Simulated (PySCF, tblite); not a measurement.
# C₆H₇FGe: geometry, infrared bands and NMR shifts

What infrared bands and NMR shifts should C₆H₇FGe (`[F][GeH2][c]1ccccc1`) show?

Computed with tblite 0.8.0 and PySCF 2.14.0, with density-fitted response routines of our own, on a single molecule in the gas phase. Atoms are numbered from 0 throughout.

## 1. Starting geometry

15 atoms, charge 0, multiplicity 1; geometry from: force field or distance geometry start.

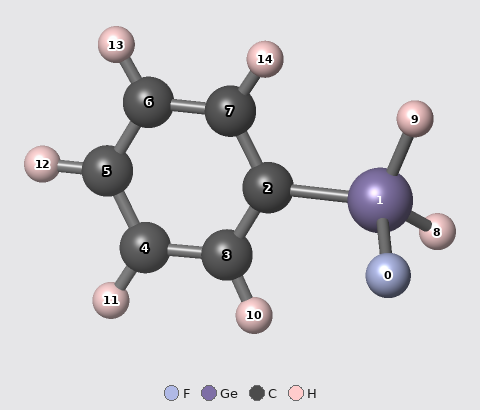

The starting geometry (fluorine light blue, germanium purple, carbon dark grey, hydrogen pink), atoms numbered.

## 2. Geometry optimisation with GFN2-xTB

What the job is given:

```
{"job": {"kind": "relax", "xc": "GFN2-xTB", "basis": "xTB"}, "charge": 0, "multiplicity": 1}
F      3.062400    -1.218400     1.146800
Ge     2.451900    -0.090100    -0.094600
C      0.546800     0.000900    -0.025500
C     -0.180000    -1.150300    -0.245600
C     -1.564900    -1.114700    -0.194300
C     -2.193900     0.104200     0.040400
C     -1.473900     1.275200     0.248500
C     -0.075800     1.218600     0.218500
H      3.005700    -0.622800    -1.431900
H      3.088600     1.292400     0.215200
H      0.270100    -2.115000    -0.430000
H     -2.168600    -2.020400    -0.361300
H     -3.295500     0.148300     0.082400
H     -2.006700     2.191500     0.435800
H      0.529400     2.108600     0.373700
```

Command:

```
$ OMP_NUM_THREADS=1 python probes_run.py task.json out
```

This one command runs all jobs of the session in turn.

The log of the run:

```text
step      E/eV     max force
  0    -628.20471    1.327
  1    -628.26688    0.710
  2    -628.29819    0.326
  3    -628.30844    0.271
  4    -628.32489    0.333
  5    -628.33331    0.226
  6    -628.33889    0.170
  7    -628.34245    0.145
  8    -628.34599    0.179
  9    -628.34794    0.122
 10    -628.34909    0.095
 11    -628.35003    0.100
 12    -628.35097    0.090
 13    -628.35169    0.077
 14    -628.35216    0.062
 15    -628.35255    0.057
 16    -628.35290    0.045
 17    -628.35314    0.035
 18    -628.35327    0.032
 19    -628.35339    0.037
 20    -628.35353    0.037
 21    -628.35369    0.043
 22    -628.35383    0.027
 23    -628.35394    0.028
 24    -628.35405    0.034
 25    -628.35420    0.048
 26    -628.35440    0.056
 27    -628.35466    0.045
 28    -628.35499    0.056
 29    -628.35534    0.066
 30    -628.35561    0.050
 31    -628.35579    0.028
 32    -628.35591    0.026
 33    -628.35601    0.025
 34    -628.35610    0.021
 35    -628.35615    0.020
 36    -628.35617    0.016
 37    -628.35620    0.015
 38    -628.35622    0.020
 39    -628.35625    0.024
 40    -628.35629    0.020
 41    -628.35632    0.013
 42    -628.35634    0.012
 43    -628.35636    0.013
 44    -628.35638    0.011
 45    -628.35640    0.013
 46    -628.35642    0.014
 47    -628.35644    0.011
 48    -628.35646    0.014
 49    -628.35648    0.012
 50    -628.35650    0.010
 51    -628.35651    0.010
 52    -628.35653    0.017
 53    -628.35656    0.024
 54    -628.35661    0.025
 55    -628.35667    0.022
 56    -628.35673    0.022
 57    -628.35679    0.024
 58    -628.35689    0.036
 59    -628.35706    0.048
 60    -628.35732    0.051
 61    -628.35765    0.047
 62    -628.35796    0.038
 63    -628.35819    0.034
 64    -628.35839    0.044
 65    -628.35859    0.040
 66    -628.35874    0.032
 67    -628.35885    0.036
 68    -628.35897    0.025
 69    -628.35909    0.021
 70    -628.35918    0.018
 71    -628.35930    0.020
 72    -628.35940    0.021
 73    -628.35951    0.022
 74    -628.35964    0.024
 75    -628.35981    0.026
 76    -628.35994    0.030
 77    -628.36004    0.042
 78    -628.36019    0.032
 79    -628.36046    0.033
 80    -628.36077    0.038
 81    -628.36117    0.045
 82    -628.36158    0.044
 83    -628.36194    0.039
 84    -628.36208    0.033
 85    -628.36222    0.031
 86    -628.36235    0.024
 87    -628.36241    0.020
 88    -628.36262    0.027
 89    -628.36273    0.027
 90    -628.36286    0.030
 91    -628.36292    0.016
 92    -628.36296    0.016
 93    -628.36301    0.014
 94    -628.36306    0.015
 95    -628.36310    0.015
 96    -628.36313    0.015
 97    -628.36316    0.012
 98    -628.36318    0.006
```

Along the way: (not every step is listed)

```
step  energy from step 0 (eV)  largest force (eV/Å)
   0                   0.0000                1.3266
   1                  -0.0622                0.7103
   2                  -0.0935                0.3262
   3                  -0.1037                0.2714
   4                  -0.1202                0.3333
   5                  -0.1286                0.2263
   6                  -0.1342                0.1698
   7                  -0.1377                0.1452
   8                  -0.1413                0.1785
  16                  -0.1482                0.0451
  24                  -0.1493                0.0343
  32                  -0.1512                0.0263
  40                  -0.1516                0.0205
  48                  -0.1517                0.0139
  56                  -0.1520                0.0220
  64                  -0.1537                0.0436
  72                  -0.1547                0.0209
  80                  -0.1561                0.0378
  88                  -0.1579                0.0273
  93                  -0.1583                0.0137
  94                  -0.1584                0.0146
  95                  -0.1584                0.0148
  96                  -0.1584                0.0152
  97                  -0.1585                0.0122
  98                  -0.1585                0.0058
```

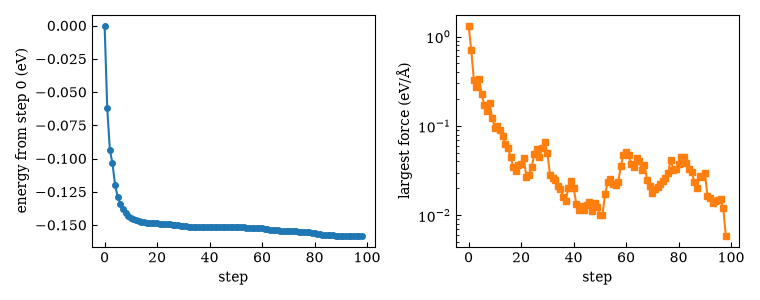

Energy and force, step by step.

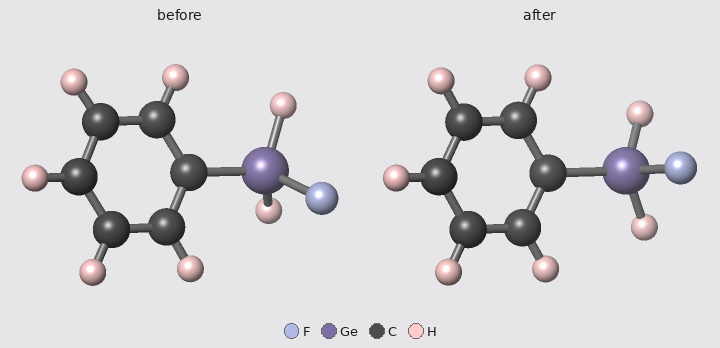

Before and after, at one scale.

Close pairs (by a distance rule), those that changed most:

```
  bond  before (Å)  after (Å)  change (Å)
Ge1–C2       1.909      1.961      +0.052
Ge1–H9       1.553      1.507      -0.046
Ge1–H8       1.542      1.508      -0.035
F0–Ge1       1.785      1.757      -0.028
C5–H12       1.103      1.080      -0.023
C4–H11       1.101      1.080      -0.021
 C6–C7       1.400      1.383      -0.016
 C2–C3       1.379      1.389      +0.010
```

The end geometry stands in the next job.

## 3. Infrared spectrum with GFN2-xTB

What the job is given:

```
{"job": {"kind": "ir", "xc": "GFN2-xTB", "basis": "xTB"}, "charge": 0, "multiplicity": 1}
F      3.036644    -0.596843     1.421996
Ge     2.495676    -0.077443    -0.167046
C      0.538042     0.001371    -0.092238
C     -0.221407    -1.119274    -0.403303
C     -1.601590    -1.075593    -0.320157
C     -2.233272     0.092063     0.074913
C     -1.484000     1.214554     0.386235
C     -0.104127     1.168884     0.299999
H      3.078273    -1.163400    -1.035322
H      3.200895     1.248993    -0.290307
H      0.277448    -2.030380    -0.710385
H     -2.185870    -1.951306    -0.563314
H     -3.310788     0.126551     0.141287
H     -1.976253     2.125308     0.694884
H      0.485916     2.044505     0.540846
```

The log of the run:

```text
mode    cm-1     km/mol
  1      24.3      2.44
  2      83.6      5.16
  3     157.6      0.16
  4     194.1     10.07
  5     285.9     15.81
  6     360.0      0.01
  7     425.1      8.32
  8     443.5     90.22
  9     470.5    155.46
 10     587.1      0.81
 11     598.1      8.80
 12     639.9      6.35
 13     660.9      5.61
 14     677.2    153.85
 15     731.0      7.83
 16     759.5    303.84
 17     873.2      0.02
 18     896.7      0.07
 19     924.8      0.01
 20     934.4      0.05
 21     966.8      2.45
 22    1079.4      0.91
 23    1102.4     10.33
 24    1115.9      0.00
 25    1181.3      0.06
 26    1194.3      0.06
 27    1276.3      4.15
 28    1315.5      0.01
 29    1421.2      7.57
 30    1452.7      0.89
 31    1580.3      1.14
 32    1586.8      0.31
 33    1893.5    291.50
 34    1967.7    505.33
 35    3036.5     26.08
 36    3038.4     21.38
 37    3074.7      0.81
 38    3080.4     58.72
 39    3091.3     54.17
```

Which atoms move in the most intense modes:

| cm⁻¹ | km/mol | atoms |
| --- | --- | --- |
| 444 | 90.2 | H8 38 %, H9 38 %, Ge1 11 % |
| 470 | 155.5 | F0 77 %, Ge1 22 % |
| 677 | 153.8 | H8 40 %, H9 40 % |
| 760 | 303.8 | H9 48 %, H8 48 % |
| 1894 | 291.5 | H8 50 %, H9 48 % |
| 1968 | 505.3 | H9 50 %, H8 48 % |
| 3080 | 58.7 | H13 50 %, H11 40 % |
| 3091 | 54.2 | H12 56 %, H13 20 %, H11 15 % |

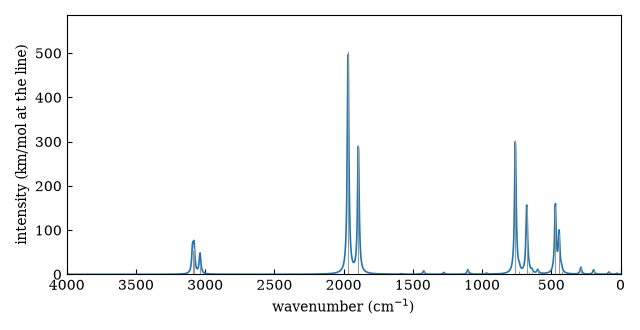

The infrared spectrum from these modes, unscaled. Lines are broadened to a width of 14 cm⁻¹ (Lorentzian).

## 4. NMR shieldings: PBE0/pcSseg-1

Same as in step 3 but for these lines:

```diff
@@ -1,2 +1,2 @@
-{"job": {"kind": "ir", "xc": "GFN2-xTB", "basis": "xTB"}, "charge": 0, "multiplicity": 1}
+{"job": {"kind": "nmr", "xc": "PBE0", "basis": "pcSseg-1"}, "charge": 0, "multiplicity": 1}
 F      3.036644    -0.596843     1.421996
```

Method: GIAO PBE0/pcSseg-1 NMR shielding, non-relativistic, gas phase.

The log of the run:

```text
coarse grid: 61104 points
cycle   1  E = -2408.7051685189  dE =  5.222e-01  |g| = 1.083e+00  |ddm| = 3.954e+00
cycle   2  E = -2408.5318259097  dE =  1.733e-01  |g| = 1.499e+00  |ddm| = 1.655e+00
cycle   3  E = -2408.8252451249  dE = -2.934e-01  |g| = 2.262e-01  |ddm| = 1.086e+00
cycle   4  E = -2408.8322447371  dE = -7.000e-03  |g| = 6.980e-02  |ddm| = 1.768e-01
cycle   5  E = -2408.8328731462  dE = -6.284e-04  |g| = 1.485e-02  |ddm| = 6.077e-02
cycle   6  E = -2408.8329184645  dE = -4.532e-05  |g| = 6.995e-03  |ddm| = 1.937e-02
cycle   7  E = -2408.8329319017  dE = -1.344e-05  |g| = 9.793e-04  |ddm| = 7.988e-03
cycle   8  E = -2408.8329321330  dE = -2.313e-07  |g| = 3.001e-04  |ddm| = 1.289e-03
final grid: 129496 points
cycle   9  E = -2408.8329894133  dE = -3.360e-08  |g| = 3.924e-04  |ddm| = 1.515e-03
cycle  10  E = -2408.8329893832  dE =  3.011e-08  |g| = 5.296e-04  |ddm| = 7.538e-04
cycle  11  E = -2408.8329894466  dE = -6.342e-08  |g| = 3.745e-05  |ddm| = 4.403e-04
cycle  12  E = -2408.8329894469  dE = -2.747e-10  |g| = 9.069e-06  |ddm| = 4.105e-05
converged SCF energy = -2408.8329894469

GIAO shielding tensors (ppm)
atom      isotropic    diamagn.    paramagn.     s11        s22        s33       span
  0 F      405.794     474.966     -69.172    367.296    385.840    464.246     96.950
  1 Ge    1307.786    2752.230   -1444.443   1253.502   1273.789   1396.068    142.566
  2 C       45.915     264.970    -219.055    -44.572      1.866    180.453    225.025
  3 C       46.712     251.641    -204.929    -66.359     35.041    171.454    237.814
  4 C       52.897     253.529    -200.633    -58.730     39.135    178.285    237.015
  5 C       49.916     253.974    -204.058    -62.784     32.755    179.777    242.562
  6 C       52.929     253.524    -200.594    -58.674     39.141    178.321    236.995
  7 C       46.770     251.630    -204.860    -66.274     35.048    171.535    237.809
  8 H       25.827      27.284      -1.457     19.749     20.935     36.796     17.047
  9 H       25.834      27.291      -1.458     19.754     20.941     36.806     17.052
 10 H       23.698      32.316      -8.618     19.131     22.732     29.230     10.099
 11 H       23.925      30.387      -6.462     20.436     24.349     26.992      6.556
 12 H       23.868      29.790      -5.922     20.497     24.355     26.752      6.255
 13 H       23.928      30.389      -6.461     20.438     24.352     26.995      6.557
 14 H       23.701      32.317      -8.616     19.140     22.740     29.224     10.084
```

Run time: 39 s. Hardware: 1 thread of Arm Neoverse V2, shared host; peak memory 1 GiB.

Shifts follow as δ = σ(reference) − σ, with reference shieldings (ppm) from runs at the same level and on the same kind of geometry: 1H TMS 31.72, 13C TMS 186.9, 19F CFCl3 170.9, 73Ge GeMe4 1331. The references are single molecules in the gas phase, so shifts against H2O, NH3, PH3, H3PO4 or CFCl3 are not on the usual liquid scales and can be off by tens of ppm. Atoms listed in one row are averaged.

```
   atoms                             environment  σ (ppm)  δ (ppm)
      C2             substituted aromatic carbon     45.9    141.0
  C3, C7                             aromatic CH     46.7    140.2
      C5                             aromatic CH     49.9    137.0
  C4, C6                             aromatic CH     52.9    134.0
H10, H14              hydrogen on an aromatic CH    23.70     8.02
     H12              hydrogen on an aromatic CH    23.87     7.85
H11, H13              hydrogen on an aromatic CH    23.93     7.79
  H8, H9  hydrogen on a germanium bonded to C, F    25.83     5.89
      F0                   fluorine bonded to Ge    405.8   -234.8
     Ge1           germanium bonded to C, F, 2 H     1308       23
```

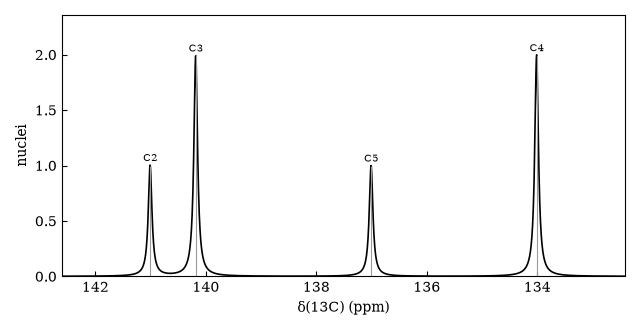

13C lines at the computed shifts, without couplings. Lines are broadened to a width of 0.08 ppm (Lorentzian).

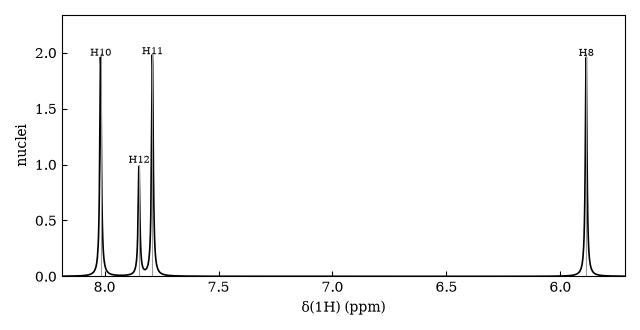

1H lines at the computed shifts, without couplings. Lines are broadened to a width of 0.01 ppm (Lorentzian).

Charges from the same density, by scheme (e):

| atoms | Mulliken | IAO | Hirshfeld | ESP fit |
| --- | --- | --- | --- | --- |
| F0 | -0.51 | -0.55 | -0.27 | -0.33 |
| Ge1 | 0.89 | 0.94 | 0.44 | 0.46 |
| C2 | -0.51 | -0.25 | -0.09 | -0.09 |
| C3, C7 | -0.03 | -0.14 | -0.05 | -0.11 |
| C4, C6 | -0.07 | -0.15 | -0.04 | -0.17 |
| C5 | -0.07 | -0.14 | -0.04 | -0.08 |

Mulliken charges:

F0 -0.51; Ge1 0.89; C2 -0.51; C3 -0.03; C4 -0.07; C5 -0.07; C6 -0.07; C7 -0.03; H8 -0.03; H9 -0.03; H10 0.09; H11 0.10; H12 0.10; H13 0.10; H14 0.09

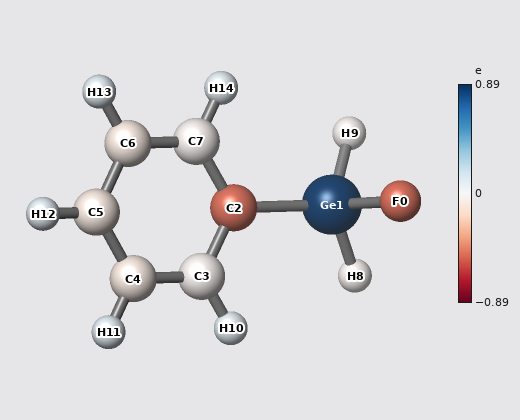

Mulliken charges, as colours on the atoms.

Mayer bond orders: F0–Ge1 0.80, Ge1–C2 0.83, C2–C3 1.40, C3–C4 1.45, C4–C5 1.43, C5–C6 1.43, C6–C7 1.45, C7–C2 1.40.

Ring of atoms C2, C3, C4, C5, C6, C7: NICS(0) -8.2, NICS(1) -11.4, NICS(1)zz -29.0 ppm (means of both faces).

The fields below are evaluated on a grid from the run's orbitals.

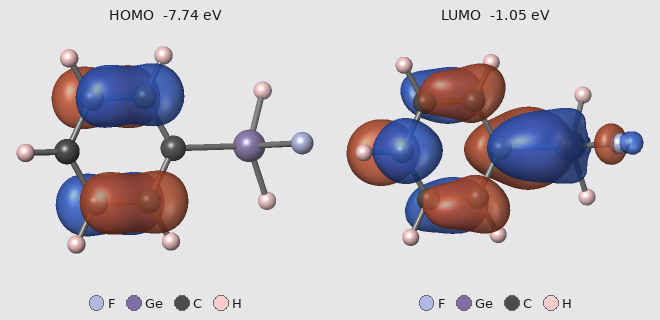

Frontier orbitals at PBE0/pcSseg-1; each surface holds 70 % of the orbital's density, blue and red mark the sign.

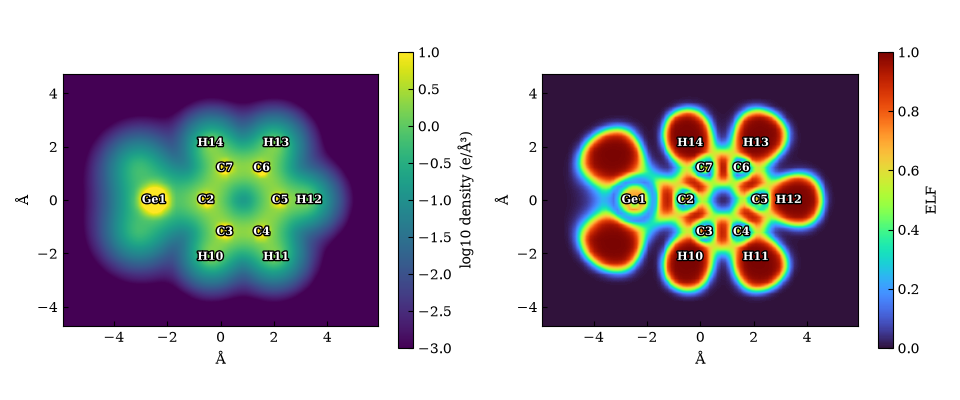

Density (left) and ELF (right) in a plane through or near 12 of the atoms.

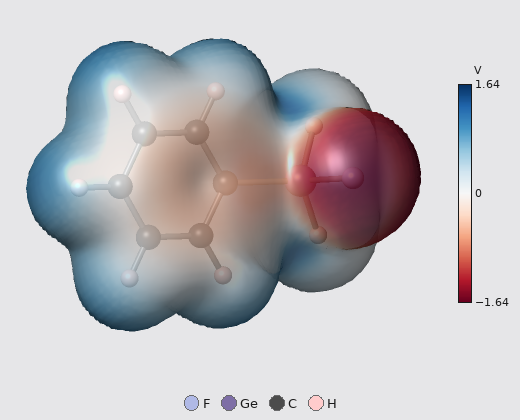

Electrostatic potential on the surface of density 0.002 e/bohr³; red is low, blue high. It runs from -1.64 V near F0 to 1.36 V near Ge1.

## 5. What came out

| quantity | value |
| --- | --- |
| strongest single infrared mode (GFN2-xTB) | 1968 cm⁻¹, 505 km/mol |
| zero-point energy (GFN2-xTB) | 64.6 kcal/mol |
| 13C shifts against TMS (PBE0/pcSseg-1, means over atoms taken as alike) | 141.0, 140.2, 137.0, 134.0 ppm |
| 1H shifts against TMS (PBE0/pcSseg-1, means over atoms taken as alike) | 8.02, 7.85, 7.79, 5.89 ppm |
| 19F shifts against CFCl3 (PBE0/pcSseg-1) | -234.8 ppm |
| 73Ge shifts against GeMe4 (PBE0/pcSseg-1) | 23 ppm |
| surface potential, least and greatest | -1.64 V and 1.36 V |

What this shows: The optimisation took 98 steps and gained 0.158 eV; among the close pairs (by a distance rule), Ge1–C2 changed most, from 1.909 to 1.961 Å. All 39 modes are real, so the xTB geometry is a minimum. The strongest single mode, at 1968 cm⁻¹, moves mainly H9 and H8. GFN2-xTB is a fitted tight-binding method: band positions and strengths are rough. Its intensities can rank the bands wrongly. NICS(1)zz of -29 ppm above the planar ring from C2 marks a diatropic (aromatic) ring current. By nearest atom (PBE0/pcSseg-1), the HOMO sits on 4 C atoms about 21 % each and the LUMO on C2, C5 about 19 % each; Ge1 10 %. Spin-orbit coupling is left out, which matters for shieldings and couplings at and beside the heavy atoms.
